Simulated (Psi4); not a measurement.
**AgI (SMILES [Ag][I]) at OMP2/def2-TZVPPD (core potential, density fitting for correlation)**

Aim: the energy change on altering one bond length of AgI at OMP2/def2-TZVPPD (core potential, density fitting for correlation), from 2 runs. 

The calculation is run with Psi4 1.11.

1 further run of the same task is left out (it didn't finish).

## Step 1: Starting point

The species is AgI (2 atoms), meant as a singlet with charge 0. SMILES: `[Ag][I]`. The bond length is the measured one.

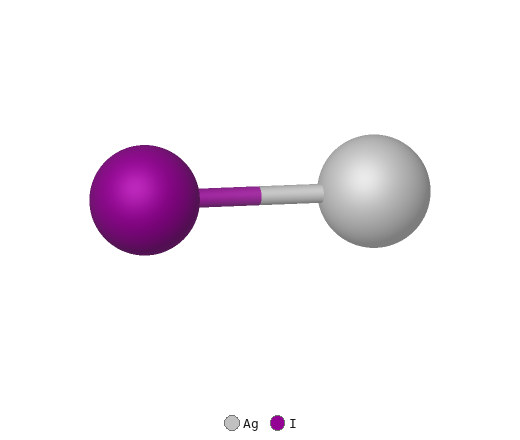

Viewed from a chosen angle; silver light grey, iodine purple.

## Step 2: The energy at OMP2/def2-TZVPPD (core potential, density fitting for correlation)

Contents of calc.inp:

```
memory 1600 MB

molecule {
  0 1
  Ag
  I 1 r2

  r2 = 2.544621
  symmetry c1
  no_reorient
  no_com
}

set puream true
set e_convergence 1e-09
set d_convergence 1e-08
set scf_type pk
set num_frozen_docc 4

energy("omp2/def2-TZVPPD")
print_variables()
```

Command:

```console
psi4 -n 1 calc.inp calc.out
```

calc.out:

```text
[...]
    !!!  WARNING: ECP capability is in beta. Please check occupations closely.  !!!
[...]
  Running in c1 symmetry.
[...]
  Nuclear repulsion =   98.780594465050001
[...]
  Multiplicity = 1
[...]
  Nalpha       = 22
  Nbeta        = 22
[...]
    Number of basis functions: 115
[...]
   @RHF iter   1:  -442.41042353588250   -2.40808e+00   8.01965e-03 ADIIS/DIIS
[...]
   @RHF iter  13:  -442.83919000432928   -1.48930e-11   6.55180e-09 DIIS
[...]
    Orbital Energies [Eh]
    ---------------------
    Doubly Occupied:
       1A     -7.679110     2A     -5.530073     3A     -5.525906
       4A     -5.525906     5A     -4.385740     6A     -2.842811
       7A     -2.839194     8A     -2.839194     9A     -2.224896
      10A     -2.222797    11A     -2.222797    12A     -2.218312
      13A     -2.218312    14A     -0.833466    15A     -0.570385
      16A     -0.570332    17A     -0.570332    18A     -0.563054
      19A     -0.563054    20A     -0.355245    21A     -0.328058
      22A     -0.328058
[...]
  @RHF Final Energy:  -442.83919000432928
   => Energetics <=
    Nuclear Repulsion Energy =             98.7805944650500010
    One-Electron Energy =                -977.3255014328951802
    Two-Electron Energy =                 435.7057169635159539
    Total Energy =                       -442.8391900043292821
[...]
 Multipole Moments:
 ------------------------------------------------------------------------------------
     Multipole            Electronic (a.u.)      Nuclear  (a.u.)        Total (a.u.)
 ------------------------------------------------------------------------------------
 L = 1.  Multiply by 2.5417464519 to convert [e a0] to [Debye]
 Dipole X            :          0.0000000            0.0000000            0.0000000
 Dipole Y            :          0.0000000            0.0000000            0.0000000
 Dipole Z            :         -8.0200474            5.3769451           -2.6431024
 Magnitude           :                                                    2.6431024
[...]
	Warning: cc_lambda option is changed to TRUE
	For this residual convergence, default PCG convergence is:     1.00e-07
[...]
	DF-MP2 Total Energy (a.u.)         :  -443.99748816979400
[...]
	DF-MP2 Total Energy (a.u.)         :  -444.01191526095107
[...]
	DF-OMP2 Total Energy (a.u.)        :  -444.01191526090190
[...]
```

Run time: 85 s. Hardware: 1 thread of Intel Xeon 6975P-C (Granite Rapids), shared host; peak memory 0.57 GiB.

## Step 3: The distorted shape, same level

Contents of input.dat:

```
memory 1600 MB

molecule geom {
  0 1
  Ag     0.000000     0.000000    -3.053579
  I      0.000000     0.000000     2.544621
  units angstrom
  symmetry c1
  no_reorient
  no_com
}

set {
  basis           def2-TZVPPD
  reference       rhf
  puream          true
  e_convergence   1e-09
  d_convergence   1e-08
  scf_type        pk
  num_frozen_docc 4
}

energy("omp2")
```

Command:

```console
psi4 input.dat output.dat -n 1
```

output.dat:

```text
[...]
    !!!  WARNING: ECP capability is in beta. Please check occupations closely.  !!!
[...]
  Running in c1 symmetry.
[...]
  Nuclear repulsion =   44.899999119047195
[...]
  Multiplicity = 1
[...]
  Nalpha       = 22
  Nbeta        = 22
[...]
    Number of basis functions: 115
[...]
   @RHF iter   1:  -442.33657909629994   -2.75906e+00   7.48366e-03 DIIS/ADIIS
[...]
   @RHF iter  17:  -442.72830566691516   -7.34417e-11   4.15695e-09 DIIS
[...]
    Orbital Energies [Eh]
    ---------------------
    Doubly Occupied:
       1A     -7.591682     2A     -5.441694     3A     -5.438805
       4A     -5.438805     5A     -4.500302     6A     -2.957668
       7A     -2.957668     8A     -2.957256     9A     -2.135756
      10A     -2.134706    11A     -2.134706    12A     -2.131563
      13A     -2.131563    14A     -0.729497    15A     -0.682344
      16A     -0.682344    17A     -0.681712    18A     -0.681712
      19A     -0.681473    20A     -0.246505    21A     -0.246505
      22A     -0.235539
[...]
  @RHF Final Energy:  -442.72830566691516
   => Energetics <=
    Nuclear Repulsion Energy =             44.8999991190471945
    One-Electron Energy =                -869.6169979734645494
    Two-Electron Energy =                 381.9886931875022356
    Total Energy =                       -442.7283056669151620
[...]
 Multipole Moments:
 ------------------------------------------------------------------------------------
     Multipole            Electronic (a.u.)      Nuclear  (a.u.)        Total (a.u.)
 ------------------------------------------------------------------------------------
 L = 1.  Multiply by 2.5417464519 to convert [e a0] to [Debye]
 Dipole X            :         -0.0000002            0.0000000           -0.0000002
 Dipole Y            :         -0.0000003            0.0000000           -0.0000003
 Dipole Z            :        -19.1162404           10.5777873           -8.5384531
 Magnitude           :                                                    8.5384531
[...]
	Warning: cc_lambda option is changed to TRUE
	For this residual convergence, default PCG convergence is:     1.00e-07
[...]
	DF-MP2 Total Energy (a.u.)         :  -443.85609857586212
[...]
	DF-MP2 Total Energy (a.u.)         :  -443.89879399417094
[...]
	DF-OMP2 Total Energy (a.u.)        :  -443.89879399075068
[...]
```

Run time: 73 s. Hardware: 1 thread of Intel Xeon 6975P-C (Granite Rapids), shared host; peak memory 0.57 GiB.

## Step 4: Summary of results

At OMP2/def2-TZVPPD (core potential, density fitting for correlation), 4 core orbitals frozen:

| quantity | value |
| --- | --- |
| first shape: total energy | -444.01192 Eh |
| first shape: HOMO energy (Hartree–Fock orbitals) | -8.93 eV |
| first shape: LUMO energy (Hartree–Fock orbitals) | -0.49 eV |
| first shape: HOMO–LUMO gap (Hartree–Fock orbitals) | 8.44 eV |
| first shape: correlation energy (4 core orbitals frozen) | -1172.7 mEh |
| distorted shape: total energy | -443.89879 Eh |
| distorted shape: HOMO energy (Hartree–Fock orbitals) | -6.41 eV |
| distorted shape: LUMO energy (Hartree–Fock orbitals) | -3.28 eV |
| distorted shape: HOMO–LUMO gap (Hartree–Fock orbitals) | 3.13 eV |
| distorted shape: correlation energy (4 core orbitals frozen) | -1170.5 mEh |
| energy change with the Ag1–I2 bond stretched from 2.545 to 5.598 Å | 3.078 eV |

In words: One bond (distorted shape) is far stretched, which a spin-restricted single reference describes badly; perturbation theory on it can break down and give far too much correlation. With the Ag1–I2 bond stretched from 2.545 to 5.598 Å the energy rises by 3.08 eV (71 kcal/mol). The first shape isn't relaxed at this level, so the change isn't measured from a minimum. A restricted reference can't describe the breaking bond well at this length.
